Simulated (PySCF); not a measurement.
## Electronic structure of C6H15NOSi (SMILES CCC/C(=N/[SiH3])[C@H](C)O) in real space

```
atom    x (Å)    y (Å)    z (Å)
   C   2.6992   0.5885   0.6477
   C   2.1906  -0.7361   0.0956
   C   1.1096  -0.5309  -0.9774
   C  -0.1515   0.0186  -0.3710
   N  -0.3510   1.2526  -0.3298
  Si  -1.5961   2.2699   0.2827
   C  -1.1188  -1.0121   0.1994
   C  -2.1104  -1.4218  -0.8890
   O  -1.8600  -0.4872   1.2765
   H   3.4177   0.4187   1.4464
   H   1.8759   1.1823   1.0368
   H   3.1855   1.1626  -0.1371
   H   1.7887  -1.3459   0.9089
   H   3.0219  -1.2871  -0.3497
   H   0.8952  -1.4857  -1.4614
   H   1.4799   0.1751  -1.7207
   H  -1.1060   2.6715   1.6064
   H  -2.9798   1.8075   0.3810
   H  -1.5332   3.3767  -0.6742
   H  -0.5507  -1.8978   0.5288
   H  -1.5918  -1.8870  -1.7226
   H  -2.8324  -2.1212  -0.4759
   H  -2.6393  -0.5398  -1.2396
   H  -1.2549  -0.1517   1.9458
```

Geometry: GFN2-xTB.

Level of theory: PBE0/pcSseg-1, SCF density, gas phase, non-relativistic in PySCF 2.14.0.

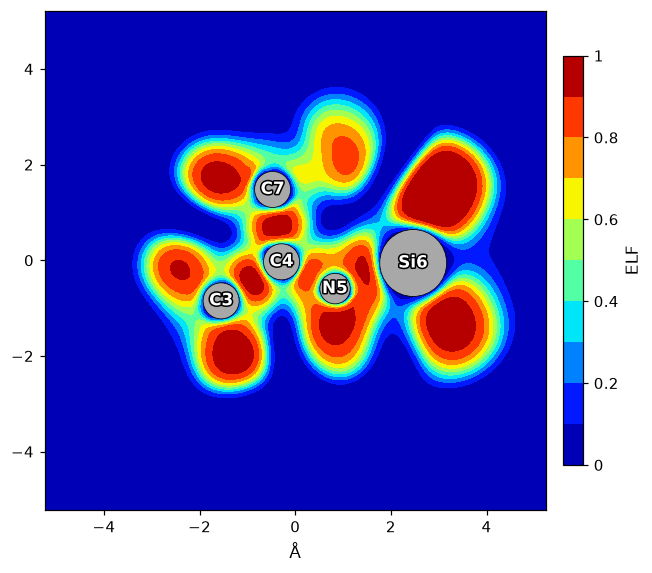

Figure 1. ELF on the plane of atoms C3, C4 and N5. Grey discs cover the atomic cores.

### Interpret the plot.

Atoms in the plane: C, N and Si.
C–N (1.25 Å): the ELF peaks at about 0.90 between the atoms; a multiple bond.
C–C (1.50 Å): the ELF peaks at about 0.95 between the atoms, as expected for localised, covalent bonding.
Si–N (1.72 Å): the ELF peaks at about 0.90 between the atoms (a shared but strongly polarised pair).
The ELF also peaks beside N5 and O9, away from the bonds: lone-pair regions.

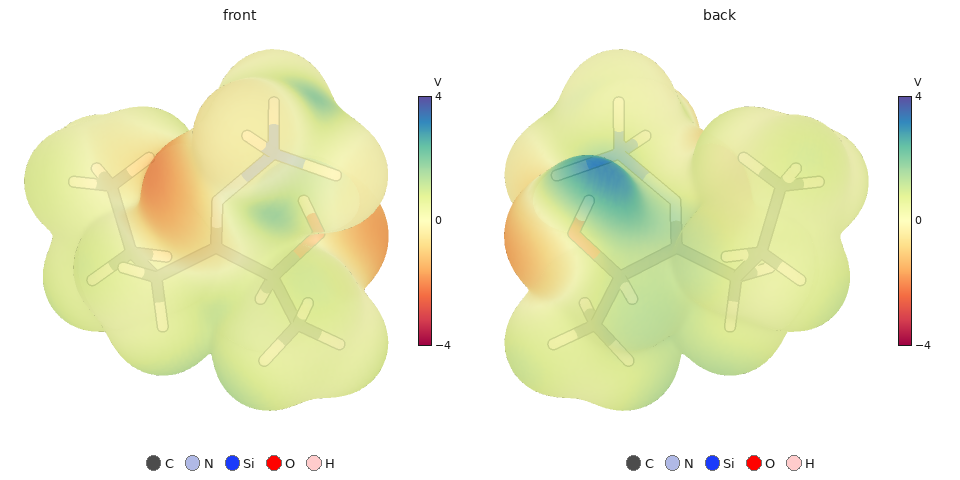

Figure 2. The electrostatic potential painted on the density surface at 0.004 e/bohr³, seen from the front and from behind; red is negative and blue positive.

### Where is the surface potential most negative and most positive?

The most negative region (about −1.9 V) lies over N5, the most positive (about +3.0 V) over H24. N5 is a likely acceptor of a hydrogen bond.

Timing: the PBE0/pcSseg-1 NMR shielding run behind this (24 atoms in its input) took 2.1 min of wall time on one thread of Arm Neoverse N1, with a peak memory of 1 GiB. The host was shared with other jobs, which can slow a run.
